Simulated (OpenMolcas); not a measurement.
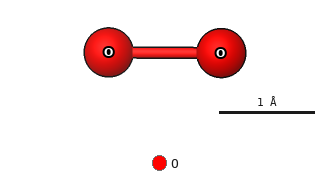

The structure (ball-and-stick view, seen on its broad side). Bond lengths as drawn: O–O 1.19 Å.

O₂: excited-state calculation (part 1 of 3)

The run: excited-state calculation of O₂, multiplicity 3. Method and program: CASPT2/pc-1 (OpenMolcas 26.06).

The geometry comes from this level: PBE0-D4/def2-TZVP.

### Input
```
&GATEWAY
COORD=input.xyz
BASIS=pc-1
GROUP=NoSym
&SEWARD
&RASSCF
FILEORB=$CurrDir/step2.RasOrb
SPIN=3
NACTEL=8 0 0
INACTIVE=4
RAS2=8
CIROOT=3 3 1
ORBLISTING=Nothing
&CASPT2
MULTISTATE=all
IMAGINARY=0.2
&RASSI
NROFJOBIPHS=1 all
IPHNAMES
JOBMIX
EJOB
```

### File input.xyz
```
2

O      0.509550    -0.164850     0.262450
O     -0.509550     0.164850    -0.262450
```

Hardware: 1 thread of Arm Neoverse V2, 24 GiB of memory available, shared host.

Launched with:
```bash
export MOLCAS_MEM=1860
pymolcas step3.input > step3.log
```

### Log
```
--- Start Module: gateway ---

                                              &GATEWAY

                       available to each process: 1.9 GB of memory, 1 thread

++    Symmetry information:
      ---------------------

                    Character Table for C1

                             E
                    a        1  x, y, xy, Rz, z, xz, Ry, yz, Rx, I
--

++    Basis set information:
      ----------------------

      Basis set label: O.PC-1.........

      Electronic valence basis set:
      ------------------
      Associated Effective Charge   8.000000 au
      Associated Actual Charge      8.000000 au
      Nuclear Model: Point charge

      Shell  nPrim  nBasis  Cartesian Spherical Contaminant
         s       7       3        X
         p       4       2        X
         d       1       1                 X
--

++    Molecular structure info:
      -------------------------

                    ************************************************
                    **** Cartesian Coordinates / bohr, angstrom ****
                    ************************************************

     Center  Label                x              y              z                     x              y              z
        1      O1               0.962910      -0.311521       0.495959              0.509550      -0.164850       0.262450
        2      O2              -0.962910       0.311521      -0.495959             -0.509550       0.164850      -0.262450
--

            Nuclear Potential Energy             28.39299305 au

--- Stop Module: gateway /rc=_RC_ALL_IS_WELL_ ---

--- Start Module: seward ---

                                              &SEWARD

                       available to each process: 1.9 GB of memory, 1 thread

               SEWARD will generate:
                  Multipole Moment integrals up to order  2
                  Kinetic Energy integrals
                  Nuclear Attraction integrals (point charge)
                  One-Electron Hamiltonian integrals
                  Velocity integrals
                  Orbital angular momentum around ( -0.0000   0.0000   0.0000 )
                  Velocity quadrupole around ( -0.0000   0.0000   0.0000 )
                  Two-Electron Repulsion integrals

                   Integrals are discarded if absolute value <: 1.00E-14
                   Integral cutoff threshold is set to       <: 1.00E-16

            Nuclear Potential Energy             28.39299305 au

      Basis set specifications :
      Symmetry species         a
      Basis functions           28

--- Stop Module: seward /rc=_RC_ALL_IS_WELL_ ---

--- Start Module: rasscf ---

                                              &RASSCF

                       available to each process: 1.9 GB of memory, 1 thread

      Header of the ONEINT file:
      --------------------------

      OrdInt status: non-squared

      Cartesian coordinates in angstrom:
      -----------------------------------------------------
      No.  Label        X            Y            Z
      -----------------------------------------------------
       1   O1         0.50955000  -0.16485000   0.26245000
       2   O2        -0.50955000   0.16485000  -0.26245000
      -----------------------------------------------------
      Nuclear repulsion energy =   28.39299305

++    Wave function specifications:
      -----------------------------

      Number of closed shell electrons           8
      Number of electrons in active shells       8
      Max number of holes in RAS1 space          0
      Max nr of electrons in RAS3 space          0
      Number of inactive orbitals                4
      Number of active orbitals                  8
      Number of secondary orbitals              16
      Spin quantum number                      1.0
      State symmetry                             1
--

++    Orbital specifications:
      -----------------------

      Symmetry species                           1
                                                 a
      Frozen orbitals                            0
      Inactive orbitals                          4
      Active orbitals                            8
      RAS1 orbitals                              0
      RAS2 orbitals                              8
      RAS3 orbitals                              0
      Secondary orbitals                        16
      Deleted orbitals                           0
      Number of basis functions                 28
--

++    CI expansion specifications:
      ----------------------------

      Number of CSFs                          2352
      Number of determinants                  3136
      Number of root(s) required                 3
      Root chosen for geometry opt.              3
      CI roots used                              1     2     3
      weights                                0.333 0.333 0.333
      highest root included in the CI            3
      max. size of the explicit Hamiltonian    200
--

++    Optimization specifications:
      ----------------------------

      RASSCF algorithm: Conventional
      Maximum number of macro iterations       200
      Maximum number of SX iterations          100
      Threshold for RASSCF energy            1.000E-08
      Threshold for max MO rotation          1.000E-01
      Threshold for max BLB element          1.000E-04
      Level shift parameter                  5.000E-01
      Make Quasi-Newton update
--

      The MO-coefficients are taken from the file:
      step2.RasOrb
      Title: RASSCF average (pseudo-natural) orbitals

      Total molecular charge    0.00

      ************************************************************************************************************************
      *                                            Wave function control section                                             *
      ************************************************************************************************************************

                                         RASSCF iterations: Energy and convergence statistics
                                         ----------------------------------------------------

          iter iter root      energy       change     param      element    value   shift minimum  type update hh:mm:ss
 Nr of preliminary CI iterations:   4
        1   1    6    0  -149.50573882    0.00E+00   3.99E-02    8  17 1  1.00E-02*  0.00   0.00    SX    NO    0:00:00
        2   1    6    0  -149.50585885   -1.20E-04* -1.58E-02    9  16 1 -2.12E-03*  0.00   0.00    SX    NO    0:00:00
        3   2    6    0  -149.50587675   -1.79E-05*  6.96E-02    6  14 1 -7.41E-04*  0.00   0.00    SX    NO    0:00:00
        4   5    6    0  -149.50598641   -1.10E-04*  4.13E-01*   8  22 1  1.05E-03*  0.00   0.00    SX    NO    0:00:00
 ###############################################################################
 ###    WARNING: Large orbital rotation.                                     ###
 ###############################################################################
      Molecular orbital  11 of symmetry 1 MO space 2  weight is    0.223132
 ###############################################################################
 ###    WARNING: Large orbital rotation.                                     ###
 ###############################################################################
      Molecular orbital  14 of symmetry 1 MO space 3  weight is    0.378137
        5   6    9    0  -149.50989597   -3.91E-03*  7.89E-01*  11  14 1 -5.84E-03*  0.00   0.00    SX    NO    0:00:00
        6   5    8    0  -149.52468565   -1.48E-02*  6.55E-02    8  17 1 -1.48E-02*  0.00   0.00    SX    NO    0:00:00
        7   3    7    0  -149.52526989   -5.84E-04*  2.10E-02    6  20 1 -3.23E-03*  0.00   1.15    QN   YES    0:00:00
        8   3    6    0  -149.52530397   -3.41E-05* -5.98E-03    4  10 1 -6.67E-04*  0.00   1.22    QN   YES    0:00:00
        9   3    6    0  -149.52530732   -3.34E-06*  1.41E-03    8  17 1  2.80E-04*  0.00   1.13    QN   YES    0:00:00
       10   3    5    0  -149.52530753   -2.09E-07* -2.34E-04    3  18 1 -6.52E-05   0.00   1.11    QN   YES    0:00:00
       11   3    5    0  -149.52530754   -1.37E-08* -1.31E-04    8  26 1  1.22E-05   0.00   1.11    QN   YES    0:00:00
       12   1    4    0  -149.52530754   -1.40E-09  -3.34E-05    8  17 1 -4.53E-06   0.00   1.14    QN   YES    0:00:00
      Convergence after 12 iterations
       13   1    4    0  -149.52530754   -2.09E-10  -3.34E-05    4  10 1 -1.68E-06   0.00   1.14    QN   YES    0:00:00

      ************************************************************************************************************************
                                                      Wave function printout:
                       occupation of active orbitals, and spin coupling of open shells (u,d: Spin up or down)
      ************************************************************************************************************************

      Note: transformation to natural orbitals
      has been made, which may change the order of the CSFs.

      printout of CI-coefficients larger than  0.05 for root  1
      energy=    -149.690793
      conf/sym  11111111     Coeff  Weight
             1  222uu000   0.96919 0.93934
            53  u2d2uu00  -0.06207 0.00385
           125  2uu22000  -0.12613 0.01591
           143  u2u2ud00  -0.06755 0.00456
           341  ud2u2u00  -0.06207 0.00385
           366  022uu200  -0.08034 0.00645
          1001  uu2u2d00  -0.06755 0.00456

      printout of CI-coefficients larger than  0.05 for root  2
      energy=    -149.445705
      conf/sym  11111111     Coeff  Weight
             5  22u2u000  -0.69810 0.48734
            93  2u2u2000   0.69810 0.48734
           558  02u2u200   0.06690 0.00448
          1409  0u2u2200  -0.06690 0.00448

      printout of CI-coefficients larger than  0.05 for root  3
      energy=    -149.439425
      conf/sym  11111111     Coeff  Weight
             9  2u22u000  -0.69838 0.48774
            77  22uu2000   0.69837 0.48772
           630  0u22u200   0.06693 0.00448
          1301  02uu2200  -0.06693 0.00448

      Natural orbitals and occupation numbers for root  1
      sym 1:   1.962716   1.964248   1.964248   1.023855   1.023855   0.038276   0.011401   0.011401

      Natural orbitals and occupation numbers for root  2
      sym 1:   1.970754   1.499407   1.499389   1.491506   1.491488   0.030653   0.008401   0.008401

      Natural orbitals and occupation numbers for root  3
      sym 1:   1.970882   1.499197   1.499224   1.492091   1.492065   0.030660   0.007940   0.007941

      ************************************************************************************************************************
      *                                                    Final results                                                     *
      ************************************************************************************************************************

++    Final optimization conditions:
      ------------------------------

      Average CI energy                            -149.52530754
      RASSCF energy for state  3                   -149.43942481
      Super-CI energy                                -0.00000000
      RASSCF energy change                            0.00000000
      Max change in MO coefficients              -1.977E-05
      Max non-diagonal density matrix element    -3.341E-05
      Maximum BLB matrix element                 -1.681E-06
      (orbital pair   4,  10 in symmetry   1)
      Norm of electronic gradient            3.666E-02
--

      Final state energy(ies):
      ------------------------

::    RASSCF root number  1 Total energy:   -149.69079269
::    RASSCF root number  2 Total energy:   -149.44570513
::    RASSCF root number  3 Total energy:   -149.43942481
      Von Neumann Entropy (Root   1) =  1.26101

      Mulliken population analysis for root number:  1
      -----------------------------------------------

++    Molecular charges:
      ------------------

      Mulliken charges per centre
      ---------------------------

                O1      O2
      Total    8.0000  8.0000

      N-E      0.0000 -0.0000

      Total electronic charge=   16.000000

      Total            charge=   -0.000000
--

      Expectation values of various properties for root number:  1
      -----------------------------------------------------------

++    Molecular properties:
      ---------------------

      Charge (e):
                      =   -0.0000
      Dipole Moment (debye):
      Origin of the operator (angstrom)=   -0.0000    0.0000    0.0000
                   X=  2.3153E-05               Y= -8.2669E-06               Z=  9.5921E-06           Total=  2.6390E-05
      Quadrupole Moment (debye*angstrom):
      Origin of the operator (angstrom)=   -0.0000    0.0000    0.0000
                  XX= -1.0481E+01              XY=  9.6058E-02              XZ= -1.5294E-01              YY= -1.0215E+01
                  YZ=  4.9476E-02              ZZ= -1.0262E+01
      In traceless form (debye*angstrom)
                  XX= -2.4203E-01              XY=  1.4409E-01              XZ= -2.2941E-01              YY=  1.5678E-01
                  YZ=  7.4214E-02              ZZ=  8.5241E-02
--

      Mulliken spin population analysis for root number:  1
      ---------------------------------------------------

++    Molecular charges:
      ------------------

      Mulliken spin population per centre
      ---------------------------

                O1      O2
      Total    1.0000  1.0000

      Total electronic spin=    2.000000
--

      Von Neumann Entropy (Root   2) =  1.43409

      Mulliken population analysis for root number:  2
      -----------------------------------------------

++    Molecular charges:
      ------------------

      Mulliken charges per centre
      ---------------------------

                O1      O2
      Total    8.0000  8.0000

      N-E      0.0000 -0.0000

      Total electronic charge=   16.000000

      Total            charge=   -0.000000
--

      Expectation values of various properties for root number:  2
      -----------------------------------------------------------

++    Molecular properties:
      ---------------------

      Charge (e):
                      =   -0.0000
      Dipole Moment (debye):
      Origin of the operator (angstrom)=   -0.0000    0.0000    0.0000
                   X=  3.4396E-06               Y= -2.5808E-06               Z= -2.6498E-06           Total=  5.0510E-06
      Quadrupole Moment (debye*angstrom):
      Origin of the operator (angstrom)=   -0.0000    0.0000    0.0000
                  XX= -1.0992E+01              XY=  3.4867E-01              XZ= -5.5513E-01              YY= -1.0027E+01
                  YZ=  1.7961E-01              ZZ= -1.0200E+01
      In traceless form (debye*angstrom)
                  XX= -8.7844E-01              XY=  5.2301E-01              XZ= -8.3269E-01              YY=  5.6904E-01
                  YZ=  2.6941E-01              ZZ=  3.0939E-01
--

      Mulliken spin population analysis for root number:  2
      ---------------------------------------------------

++    Molecular charges:
      ------------------

      Mulliken spin population per centre
      ---------------------------

                O1      O2
      Total    1.0000  1.0000

      Total electronic spin=    2.000000
--

      Von Neumann Entropy (Root   3) =  1.43062

      Mulliken population analysis for root number:  3
      -----------------------------------------------

++    Molecular charges:
      ------------------

      Mulliken charges per centre
      ---------------------------

                O1      O2
      Total    8.0000  8.0000

      N-E      0.0000 -0.0000

      Total electronic charge=   16.000000

      Total            charge=   -0.000000
--

      Expectation values of various properties for root number:  3
      -----------------------------------------------------------

++    Molecular properties:
      ---------------------

      Charge (e):
                      =   -0.0000
      Dipole Moment (debye):
      Origin of the operator (angstrom)=   -0.0000    0.0000    0.0000
                   X=  2.7697E-06               Y= -2.3415E-06               Z= -2.9197E-06           Total=  4.6560E-06
      Quadrupole Moment (debye*angstrom):
      Origin of the operator (angstrom)=   -0.0000    0.0000    0.0000
                  XX= -1.0990E+01              XY=  3.5122E-01              XZ= -5.5914E-01              YY= -1.0018E+01
                  YZ=  1.8089E-01              ZZ= -1.0193E+01
      In traceless form (debye*angstrom)
                  XX= -8.8480E-01              XY=  5.2682E-01              XZ= -8.3870E-01              YY=  5.7321E-01
                  YZ=  2.7134E-01              ZZ=  3.1158E-01
--

      Mulliken spin population analysis for root number:  3
      ---------------------------------------------------

++    Molecular charges:
      ------------------

      Mulliken spin population per centre
      ---------------------------

                O1      O2
      Total    1.0000  1.0000

      Total electronic spin=    2.000000
--
```
